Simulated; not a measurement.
# SrBe (built on the sites of a database entry of SrMg): cost and accuracy of phonon frequencies, part 2 of 3

Aim: how much do the phonons of SrBe (built on the sites of a database entry of SrMg) hang on the functional and the potentials, and what does each cost?

DFT PBEsol, scalar-relativistic, plane waves, PAW (the session's first sound run).

So far. Step 3 (Relaxing to small forces for the phonons): The forces vanish by symmetry and the pressure is 0.009 GPa, within the tolerances set. The cell now holds 25.28 Å³/atom.

The structure was built from a prototype and need not be the compound's stable phase.

### 4. Phonons at this level, cutoff 420 eV, task phonons by linear response

Phonons at the base level, against which the other rungs are read.

Contents of input.yaml:

```yaml
crystal:
  lattice:
    - [3.6977126845, 0.0, 0.0]
    - [0.0, 3.6977126845, 0.0]
    - [0.0, 0.0, 3.6977126845]
  atoms:
    - { symbol: Sr, position: [0.5, 0.5, 0.5] }
    - { symbol: Be, position: [0.0, 0.0, 0.0] }
kpoints:
  mp_grid: { grid: [12, 12, 12] }
hamiltonian:
  xc: pbesol
scf:
  occupations: { method: methfessel_paxton, width: 0.2 }
output:
  eigenvalues: true
phonons:
  method: dfpt
  qmesh: [2, 2, 2]
  temperatures: { t_max: 1000, t_step: 50 }
  qpath:
    path:
      - [[0.0, 0.0, 0.0], [0.0, 0.5, 0.0], [0.5, 0.5, 0.0], [0.0, 0.0, 0.0], [0.5, 0.5, 0.5], [0.0, 0.5, 0.0]]
      - [[0.5, 0.5, 0.5], [0.5, 0.5, 0.0]]
    npoints: 10
```

Launch:

```bash
> dft run input.yaml --threads 8 --pin off --max-ram 14336MiB --backend cpu --events-out ev --progress --plain --runs-dir out
```

Numbers of over 12 decimals in the logs are rounded to 6 here.

Log:

```text
[...]
Crystal: 2 atoms, lattice volume = 50.559 Å³
Basis set: ecut = 420 eV, 1021 PW (Γ), exchange–correlation on 50×50×50 points (8 copies of the dense FFT grid, shifted against one another)
Bands: 10, of which v1, the nominal top of the filled ones, is band 6 counted from 1 (5 counted from 0)
Symmetry: 48 space group operations
k-points: 84 of 1728
[...]
SCF iter   1: F=—  HF=-3581.484219 eV  |F-HF|=—  |Δ(HF+E_count)|=         —  Δρ=1.81e-3  dr2=1.67e-3  ethr=1.77e-3  ⟨swp⟩=6.2  Hψ=6579  notcnv=0
[...]
SCF iter   8: F=-3581.484311 eV  HF=-3581.484311 eV  |F-HF|=9.09e-13  |Δ(HF+E_count)|=  1.21e-10  S|Δr|=    0.00e0  Δρ=1.00e-7  dr2=2.67e-12  ethr=1.00e-12  ⟨swp⟩=6.0  Hψ=4334  notcnv=0
SCF 1 converged in 8 iterations: F = -3581.484311 eV  dr2 = 2.67e-12
[...]
SCF iter   1: F=—  HF=-3581.484310 eV  |F-HF|=—  |Δ(HF+E_count)|=         —  Δρ=3.24e-7  dr2=2.06e-11  ethr=9.12e-8  ⟨swp⟩=4.4  Hψ=9895  notcnv=0
eigensolver tolerance schedule: the retry pair's looser diagonalisation over-reported the residual by 532208.71 of it (diagonalisation noise at an unbounded share of the residual, at the tolerance the schedule requests for it); recorded, not acted on — ethr = c·dr2/N_el stays at c = 1.0e-1
[...]
SCF iter   2: F=—  HF=-3581.484311 eV  |F-HF|=—  |Δ(HF+E_count)|=   1.75e-6  S|Δr|=    0.00e0  Δρ=2.26e-7  dr2=7.78e-12  ethr=1.00e-12  ⟨swp⟩=3.7  Hψ=4553  notcnv=0
SCF iter   3: F=-3581.484311 eV  HF=-3581.484311 eV  |F-HF|=4.55e-13  |Δ(HF+E_count)|=  1.36e-12  S|Δr|=    0.00e0  Δρ=1.52e-7  dr2=2.90e-12  ethr=1.00e-12  ⟨swp⟩=1.0  Hψ=2016  notcnv=0
SCF 2 converged in 3 iterations: F = -3581.484311 eV  dr2 = 2.90e-12
phonons: the bands overlap, so this run is a metal and interpolates without the dipole-dipole term. If the crystal is really an insulator or semiconductor, its LO-TO splitting is missing
NSCF: frozen V_eff on 84 k-points
[...]
DFPT response loops at q = (0, 0, 0) (fractional): preconditioner auto → Kerker (q_TF=auto, 2.147 Å⁻¹) (partly filled bands, converged f_vac=0.000); β = 1.00, the filter's whole step (`scf.mixing.beta` (0.50) is not read by the response loops under this deck's `scf.mixing.preconditioner`; to damp them name `kerker` or `kerker_dos`, under which they read `scf.mixing.beta`, and type it under 1.00, their step now; both keys bind the ground state too); Broyden in place of MSR1
[...]
SCF converged after 8 iterations
[...]
Free energy (F): -3581.484311 eV
[...]
Internal energy: -3581.488626 eV  (E = F + TS)
E sigma→0 (E₀):  -3581.485390 eV
Entropy (-TS):   0.004315 eV (2.157 meV/atom)
Fermi energy:    6.416176 eV
[...]
--- Band table (eV; the first three rows and the last of 84) ---
[...]
--- Phonons (Γ-DFPT): 2 representative perturbations + reference (Σ response iterations 6) ---
  ASR residual: 3.177e-4 → 0.000e0 eV/Å²; symmetrization residual: 4.303e-8 eV/Å²
  ASR residual per site (eV/Å²): 3.18e-4 5.24e-5
  Γ frequencies (cm⁻¹): 0.00 0.00 0.00 294.45 294.45 294.45
--- Phonons (arbitrary-q DFPT): 4 irreducible q on the 2×2×2 mesh ---
  q = [0.0000, 0.0000, 0.0000] (star 1, of the zone-centre solve; hermiticity 3.30e-8, symmetrization 4.09e-15): -0.00 -0.00 0.00 294.45 294.45 294.45
  q = [0.0000, 0.0000, -0.5000] (star 3, 4 solved perturbations in 1078 linear systems a pass and spin channel, the states on 343 of 1728 k-point pairs; hermiticity 3.62e-14, symmetrization 1.32e-13): 91.66 91.66 127.71 166.28 296.41 296.41
[...]
q = [-0.5000, -0.5000, -0.5000] (star 1, 2 solved perturbations on 196 of 1728 k-point pairs; hermiticity 8.17e-14, symmetrization 1.09e-13): 129.74 129.74 129.74 134.91 134.91 134.91
  sum rule: each row above includes the acoustic sum rule's correction from the zone centre's row sums; it moved no ω² by more than (1.26 cm⁻¹)²
  mesh force constants: q→R imaginary residual 1.17e-17; ASR residual 3.177e-4 → 0.000e0 eV/Å²; symmetrization residual 3.997e-15 eV/Å²
  interpolated dispersion: 62 rows × 6 modes
  density of states and harmonic sums: on the 18×18×18 q-mesh, interpolated from the force constants of a 2×2×2 supercell (no non-analytic term)
  largest difference from the sums on the solved wave vectors: F 2.14e-2 eV, S 5.36e-5 and C_V 3.23e-5 eV/K
  zero-point energy: 0.059754 eV/cell   skipped modes (ω ≤ 0): 3   left out of the sums: 8.57e-5 of the cell's modes: C_V's classical limit lies that fraction below 3 k_B per atom; for a crystal, a wire or a layer, F and S can be off by more, and a phonons.interpolated_qmesh denser along its periods is the remedy for the sampling
```

Wall time 15 s (8 threads of Arm Neoverse V2, shared host); peak memory 0.72 GiB; 1.8 min of CPU time.

In the SCF lines HF is the Harris–Foulkes energy and dr2 the Hartree energy of the density residual, in eV; the loop may stop once dr2 is under the threshold and the program's other checks hold. Hψ counts applications of the Hamiltonian.

Numbers from this step:

| Item | Value |
| --- | --- |
| sum-rule residual before enforcement | 3.18e-4 eV/Å² |
| lowest frequency on the path | 0 cm⁻¹ |
| point group | m-3m |
| highest frequency on the path or at a solved wavevector | 308.3 cm⁻¹ |
| mean frequency | 160.7 cm⁻¹ |
| Debye temperature (second moment) | 335 K |
| logarithmic mean frequency | 139.3 cm⁻¹ |
| highest optical mode at the zone centre (no LO-TO term) | 294.4 cm⁻¹ |
| lowest optical zone-centre mode | 294.4 cm⁻¹ |
| lowest mode on the q mesh (acoustic modes at Γ apart) | 30.76 cm⁻¹ |
| zero-point energy per atom | 29.88 meV |
| heat capacity at 300 K | 23.48 J/(mol atoms K) |
| vibrational entropy at 300 K | 35.76 J/(mol atoms K) |

Patterns of degenerate modes are one choice out of their space. The modes at Γ (shares of kinetic energy by element, %):

```tsv
mode	frequency (cm⁻¹)	symmetry	Sr %	Be %
1	0.0	acoustic	91	9
2	0.0	acoustic	91	9
3	0.0	acoustic	91	9
4	294.4	T1u	9	91
5	294.4	T1u	9	91
6	294.4	T1u	9	91
```

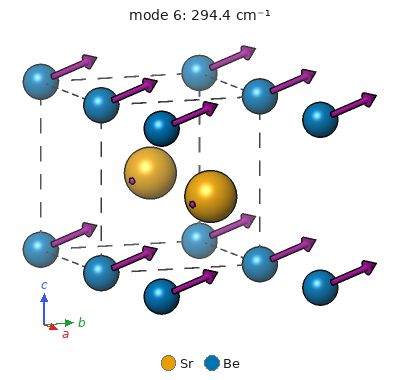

Displacement patterns of mode 6 at Γ; arrows are exaggerated. 2×1×1 cells are drawn. Some periodic images of atoms are drawn too.

Interpolated from a 2×2×2 q mesh, rough between the solved points. The phonon branches at the labelled points (cm⁻¹):

```tsv
point	branch 1	branch 2	branch 3	branch 4	branch 5	branch 6
Γ	0	0	0	294	294	294
X	92	92	128	166	296	296
M	31	31	81	171	171	308
Γ	0	0	0	294	294	294
R	130	130	130	135	135	135
X	92	92	128	166	296	296
jump to R	130	130	130	135	135	135
M	31	31	81	171	171	308
```

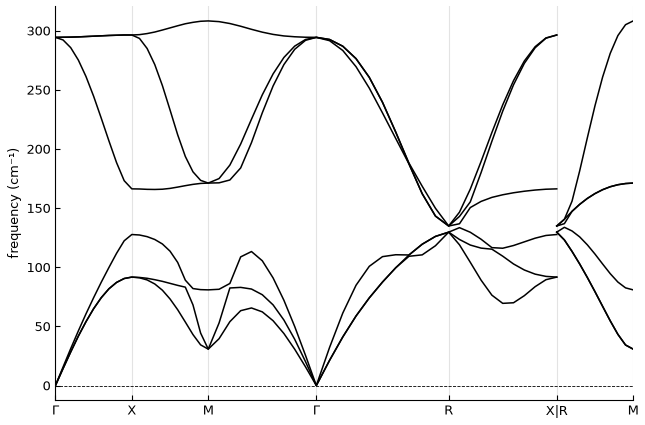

Phonon branches along the path.

Acoustic zeros apart, the lowest mode solved is real, 30.8 cm⁻¹.

### 5. Relaxation at the next level, cutoff 420 eV, level LDA, PAW

LDA is the simplest rung. It overbinds, so a smaller cell is to be expected. The cell is relaxed at this level first, starting from the base cell; the level goes from PBEsol, PAW to LDA, PAW.

This step: DFT LDA, scalar-relativistic, plane waves, PAW.

input.yaml, the sections that differ from step 4:

```yaml
hamiltonian:
  xc: lda
output:
  forces: true
  stress: true
  eigenvalues: true
relax:
  adjacent_minimum: "off"
  f_tol: 0.001
  max_steps: 60
  cell: { stress_tol: 0.01 }
# crystal, kpoints, scf: as in step 4
# phonons: removed
```

Log:

```text
[...]
Crystal: 2 atoms, lattice volume = 50.559 Å³
Basis set: ecut = 420 eV, 1021 PW (Γ)
Bands: 10, of which v1, the nominal top of the filled ones, is band 6 counted from 1 (5 counted from 0)
Symmetry: 48 space group operations
[...]
k-points: 84 of 1728
[...]
-0.000000       0.000000      -0.002467
  P = ⅓ Tr σ = -0.0025 GPa (-0.025 kbar)
--- Band table (eV; the first three rows and the last of 84) ---
[...]
--- Relaxed structure (4 steps of the walk, 4 accepted, 1 SCFs on fresh bases) ---
[...]
cell:  # Å, volume = 48.3879 Å³
    - [3.644005, 0, 0]
    - [0, 3.644005, 0.0]
    - [0, 0.0, 3.644005]
  atoms:
    - { symbol: Sr, position: [0.5, 0.5, 0.5] }
    - { symbol: Be, position: [0, 0, 0] }
[key lines of the parts left out:]
SCF converged after 5 iterations
Free energy (F): -3531.462769 eV
Fermi energy:    6.657436 eV
```

Wall time 2.1 s (8 threads); peak memory 0.35 GiB; 13 s of CPU time.

The steps of the relaxation:

```tsv
step	energy less that of the first step (eV)	largest force component (eV/Å)	pressure (GPa)	volume (Å³)
1	0.0000	0.0000	-1.39	50.56
2	-0.0095	0.0000	0.27	48.01
3	-0.0098	0.0000	-0.02	48.41
4	-0.0098	0.0000	0.00	48.39
5*	-0.0097	0.0000	0.00	48.39
```

Relaxation steps marked * repeat the geometry before them on a plane-wave basis chosen anew for their cell, so energy and pressure can jump there.

The run keeps the 48 symmetry operations that it works with, so distortions that break them were not tested.

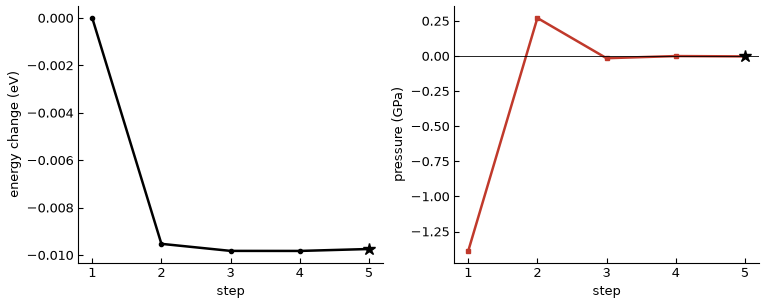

Energy and pressure along the relaxation. Stars mark steps on a basis chosen anew.

```tsv
conventional cell, symmetrised	before	after	change
a (Å)	3.698	3.644	-1.5 %
b (Å)	3.698	3.644	-1.5 %
c (Å)	3.698	3.644	-1.5 %
volume (Å³/atom)	25.28	24.19	-4.3 %
```

Final coordinates:

```cif
data_structure
_symmetry_space_group_name_H-M 'P 1'
_symmetry_Int_Tables_number 1
_cell_length_a 3.6440
_cell_length_b 3.6440
_cell_length_c 3.6440
_cell_angle_alpha 90.000
_cell_angle_beta 90.000
_cell_angle_gamma 90.000
_cell_volume 48.39
loop_
_atom_site_label
_atom_site_type_symbol
_atom_site_fract_x
_atom_site_fract_y
_atom_site_fract_z
_atom_site_occupancy
Sr1 Sr 0.50000 0.50000 0.50000 1
Be2 Be 0.00000 0.00000 0.00000 1
```

Numbers from this step:

* pressure: -0.002467 GPa
* volume per atom: 24.19 Å³

The volume is 24.19 Å³/atom, -4.3 % against the base level.

The cell shrank by 4.3 % in volume.

### 6. Phonons at this level, cutoff 420 eV, task phonons by linear response (run 2)

Phonons at this level's own cell.

Contents of input.yaml:

```yaml
crystal:
  lattice:
    - [3.6440054341, 0.0, 0.0]
    - [0.0, 3.6440054341, 0.0]
    - [0.0, 0.0, 3.6440054341]
  atoms:
    - { symbol: Sr, position: [0.5, 0.5, 0.5] }
    - { symbol: Be, position: [0.0, 0.0, 0.0] }
kpoints:
  mp_grid: { grid: [12, 12, 12] }
hamiltonian:
  xc: lda
scf:
  occupations: { method: methfessel_paxton, width: 0.2 }
output:
  eigenvalues: true
phonons:
  method: dfpt
  qmesh: [2, 2, 2]
  temperatures: { t_max: 1000, t_step: 50 }
  qpath:
    path:
      - [[0.0, 0.0, 0.0], [0.0, 0.5, 0.0], [0.5, 0.5, 0.0], [0.0, 0.0, 0.0], [0.5, 0.5, 0.5], [0.0, 0.5, 0.0]]
      - [[0.5, 0.5, 0.5], [0.5, 0.5, 0.0]]
    npoints: 10
```

Log:

```text
[...]
Crystal: 2 atoms, lattice volume = 48.388 Å³
Basis set: ecut = 420 eV, 949 PW (Γ), exchange–correlation on 50×50×50 points (8 copies of the dense FFT grid, shifted against one another)
Bands: 10, of which v1, the nominal top of the filled ones, is band 6 counted from 1 (5 counted from 0)
Symmetry: 48 space group operations
k-points: 84 of 1728
[...]
interpolated dispersion: 62 rows × 6 modes
[...]
zero-point energy: 0.060842 eV/cell   skipped modes (ω ≤ 0): 8, of them read as no rigid motion or as one in doubt: 5 (5.144e-3 modes/cell left out, lowest -18.87 cm⁻¹)   left out of the sums: 9.43e-4 of the cell's modes: C_V's classical limit lies that fraction below 3 k_B per atom; for a crystal, a wire or a layer, F and S can be off by more, and a phonons.interpolated_qmesh denser along its periods is the remedy for the sampling
[key lines of the parts left out:]
SCF converged after 8 iterations
Free energy (F): -3531.462771 eV
Fermi energy:    6.657436 eV
```

It took 14 s on 8 threads; peak memory 0.68 GiB.

The highest optical mode at the zone centre (no LO-TO term) is 305.4 cm⁻¹, +11.0 cm⁻¹ against the base run, at a volume -4.3 % from the base. Acoustic zeros apart, the lowest mode solved is imaginary, 18.9i cm⁻¹, so the energy falls along it.

### 7. Relaxation at the next level, cutoff 420 eV, level PBE, PAW

PBE is the common GGA; it tends to give cells a little large. The cell is relaxed at this level first, starting from the base cell; the level goes from PBEsol, PAW to PBE, PAW.

This step: DFT PBE, scalar-relativistic, plane waves, PAW.

input.yaml, the sections that differ from step 6:

```yaml
crystal:
  lattice:
    - [3.6977126845, 0.0, 0.0]
    - [0.0, 3.6977126845, 0.0]
    - [0.0, 0.0, 3.6977126845]
  atoms:
    - { symbol: Sr, position: [0.5, 0.5, 0.5] }
    - { symbol: Be, position: [0.0, 0.0, 0.0] }
hamiltonian:
  xc: pbe
output:
  forces: true
  stress: true
  eigenvalues: true
relax:
  adjacent_minimum: "off"
  f_tol: 0.001
  max_steps: 60
  cell: { stress_tol: 0.01 }
# kpoints, scf: as in step 6
# phonons: removed
```

Log:

```text
[...]
Crystal: 2 atoms, lattice volume = 50.559 Å³
Basis set: ecut = 420 eV, 1021 PW (Γ), exchange–correlation on 50×50×50 points (8 copies of the dense FFT grid, shifted against one another)
Bands: 10, of which v1, the nominal top of the filled ones, is band 6 counted from 1 (5 counted from 0)
Symmetry: 48 space group operations
[...]
k-points: 84 of 1728
[...]
-0.000000      -0.000000       0.001634
  P = ⅓ Tr σ = 0.0016 GPa (0.016 kbar)
--- Band table (eV; the first three rows and the last of 84) ---
[...]
--- Relaxed structure (4 steps of the walk, 4 accepted, 1 SCFs on fresh bases) ---
[...]
cell:  # Å, volume = 52.7404 Å³
    - [3.750143, 0, 0]
    - [0, 3.750143, 0]
    - [0, 0, 3.750143]
  atoms:
    - { symbol: Sr, position: [0.5, 0.5, 0.5] }
    - { symbol: Be, position: [0, 0, 0] }
[key lines of the parts left out:]
SCF converged after 5 iterations
Free energy (F): -3635.874146 eV
Fermi energy:    6.145260 eV
```

It took 2 s on 8 threads; peak memory 0.38 GiB; 13 s of CPU time.

The steps of the relaxation:

```tsv
step	energy less that of the first step (eV)	largest force component (eV/Å)	pressure (GPa)	volume (Å³)
1	0.0000	0.0000	1.33	50.56
2	-0.0084	0.0000	-0.19	53.08
3	-0.0086	0.0000	-0.01	52.76
4	-0.0086	0.0000	0.00	52.74
5*	-0.0088	0.0000	0.00	52.74
```

Relaxation steps marked * repeat the geometry before them on a plane-wave basis chosen anew for their cell, so energy and pressure can jump there.

The run keeps the 48 symmetry operations that it works with, so distortions that break them were not tested.

```tsv
conventional cell, symmetrised	before	after	change
a (Å)	3.698	3.750	+1.4 %
b (Å)	3.698	3.750	+1.4 %
c (Å)	3.698	3.750	+1.4 %
volume (Å³/atom)	25.28	26.37	+4.3 %
```

The relaxed structure:

```xyz
2
Lattice="3.7501 0.0000 0.0000 0.0000 3.7501 0.0000 0.0000 0.0000 3.7501" Properties=species:S:1:pos:R:3 pbc="T T T"
Sr    1.8751    1.8751    1.8751
Be    0.0000    0.0000    0.0000
```

The volume is 26.37 Å³/atom, +4.3 % against the base level.

The cell grew by 4.3 % in volume.

### 8. Phonons at this level, cutoff 420 eV, task phonons by linear response (run 3)

Phonons at this level's own cell.

Contents of input.yaml:

```yaml
crystal:
  lattice:
    - [3.7501430911, 0.0, 0.0]
    - [0.0, 3.7501430911, 0.0]
    - [0.0, 0.0, 3.7501430911]
  atoms:
    - { symbol: Sr, position: [0.5, 0.5, 0.5] }
    - { symbol: Be, position: [0.0, 0.0, 0.0] }
kpoints:
  mp_grid: { grid: [12, 12, 12] }
hamiltonian:
  xc: pbe
scf:
  occupations: { method: methfessel_paxton, width: 0.2 }
output:
  eigenvalues: true
phonons:
  method: dfpt
  qmesh: [2, 2, 2]
  temperatures: { t_max: 1000, t_step: 50 }
  qpath:
    path:
      - [[0.0, 0.0, 0.0], [0.0, 0.5, 0.0], [0.5, 0.5, 0.0], [0.0, 0.0, 0.0], [0.5, 0.5, 0.5], [0.0, 0.5, 0.0]]
      - [[0.5, 0.5, 0.5], [0.5, 0.5, 0.0]]
    npoints: 10
```

Log:

```text
[...]
Crystal: 2 atoms, lattice volume = 52.740 Å³
Basis set: ecut = 420 eV, 1021 PW (Γ), exchange–correlation on 54×54×54 points (8 copies of the dense FFT grid, shifted against one another)
Bands: 10, of which v1, the nominal top of the filled ones, is band 6 counted from 1 (5 counted from 0)
Symmetry: 48 space group operations
k-points: 84 of 1728
[...]
Entropy (-TS):   0.003887 eV (1.944 meV/atom)
Fermi energy:    6.145260 eV
[...]
--- Band table (eV; the first three rows and the last of 84) ---
[...]
ASR residual: 4.932e-4 → 0.000e0 eV/Å²; symmetrization residual: 2.917e-7 eV/Å²
  ASR residual per site (eV/Å²): 4.93e-4 3.13e-5
  Γ frequencies (cm⁻¹): 0.00 0.00 0.00 279.03 279.03 279.03
--- Phonons (arbitrary-q DFPT): 4 irreducible q on the 2×2×2 mesh ---
[...]
interpolated dispersion: 62 rows × 6 modes
[...]
[key lines of the parts left out:]
SCF converged after 8 iterations
Free energy (F): -3635.874146 eV
```

The job ended after 15 s (8 threads; peak memory 0.73 GiB).

The highest optical mode at the zone centre (no LO-TO term) is 279.0 cm⁻¹, -15.4 cm⁻¹ against the base run, at a volume +4.3 % from the base. Acoustic zeros apart, the lowest mode solved is real, 44.1 cm⁻¹.

### 9. Relaxation at the next level, cutoff 500 eV, level r2SCAN+rVV10, PAW

The meta-GGA r2SCAN uses the kinetic energy density and often gives cells nearer experiment than a GGA. The rVV10 kernel adds long-range dispersion to the meta-GGA, which matters where layers or molecules are weakly bound. The cell is relaxed at this level first, starting from the base cell; the level goes from PBEsol, PAW to r2SCAN+rVV10, PAW, with a cutoff of 500 eV. More than one thing changes, so a shift can't be laid on one alone.

This step: DFT r2SCAN+rVV10, scalar-relativistic, plane waves, PAW.

Contents of input.yaml:

```yaml
crystal:
  lattice:
    - [3.6977126845, 0.0, 0.0]
    - [0.0, 3.6977126845, 0.0]
    - [0.0, 0.0, 3.6977126845]
  atoms:
    - { symbol: Sr, position: [0.5, 0.5, 0.5] }
    - { symbol: Be, position: [0.0, 0.0, 0.0] }
kpoints:
  mp_grid: { grid: [12, 12, 12] }
hamiltonian:
  xc: r2scan
  dispersion: rvv10
scf:
  occupations: { method: methfessel_paxton, width: 0.2 }
output:
  forces: true
  stress: true
  eigenvalues: true
relax:
  adjacent_minimum: "off"
  f_tol: 0.001
  max_steps: 60
  cell: { stress_tol: 0.01 }
```

Log:

```text
[...]
Crystal: 2 atoms, lattice volume = 50.559 Å³
Basis set: ecut = 500 eV, 1309 PW (Γ), exchange–correlation on 128×128×128 points (64 copies of the dense FFT grid, shifted against one another)
Bands: 10, of which v1, the nominal top of the filled ones, is band 6 counted from 1 (5 counted from 0)
Symmetry: 48 space group operations
[...]
k-points: 84 of 1728
[...]
-0.000000       0.000000       0.000447
  P = ⅓ Tr σ = 0.0004 GPa (0.004 kbar)
--- Band table (eV; the first three rows and the last of 84) ---
[...]
--- Relaxed structure (4 steps of the walk, 4 accepted, 1 SCFs on fresh bases) ---
[...]
cell:  # Å, volume = 52.8798 Å³
    - [3.753444, 0, 0]
    - [0, 3.753444, 0.0]
    - [0, 0.0, 3.753444]
  atoms:
    - { symbol: Sr, position: [0.5, 0.5, 0.5] }
    - { symbol: Be, position: [0, 0, 0] }
[key lines of the parts left out:]
SCF converged after 6 iterations
Free energy (F): -3645.819141 eV
Fermi energy:    6.153239 eV
```

Wall time 5.5 s (8 threads); peak memory 0.55 GiB.

Relaxation path:

```tsv
step	energy less that of the first step (eV)	largest force component (eV/Å)	pressure (GPa)	volume (Å³)
1	0.0000	0.0000	1.45	50.56
2	-0.0097	0.0000	-0.25	53.32
3	-0.0100	0.0000	-0.02	52.91
4	-0.0100	0.0000	0.00	52.88
5*	-0.0102	0.0000	0.00	52.88
```

Relaxation steps marked * repeat the geometry before them on a plane-wave basis chosen anew for their cell, so energy and pressure can jump there.

The run keeps the 48 symmetry operations that it works with, so distortions that break them were not tested.

```tsv
conventional cell, symmetrised	before	after	change
a (Å)	3.698	3.753	+1.5 %
b (Å)	3.698	3.753	+1.5 %
c (Å)	3.698	3.753	+1.5 %
volume (Å³/atom)	25.28	26.44	+4.6 %
```

The relaxed structure:

```
Sr Be
1.0
     3.75344    0.00000    0.00000
     0.00000    3.75344    0.00000
     0.00000    0.00000    3.75344
Sr Be
1 1
Direct
  0.50000 0.50000 0.50000
  0.00000 0.00000 0.00000
```

The volume is 26.44 Å³/atom, +4.6 % against the base level.

The cell grew by 4.6 % in volume.

(Continued in part 3 of 3.)

[Logs are printed without paths, hosts, clocks, repeated set-up lines and the standing remarks that a program may print on its own settings, such as how far it seeks lower states.]

[Hosts, paths, dates, database ids (printed as entryN), source tags and the programs' standing remarks are cut or masked in the printed files.]
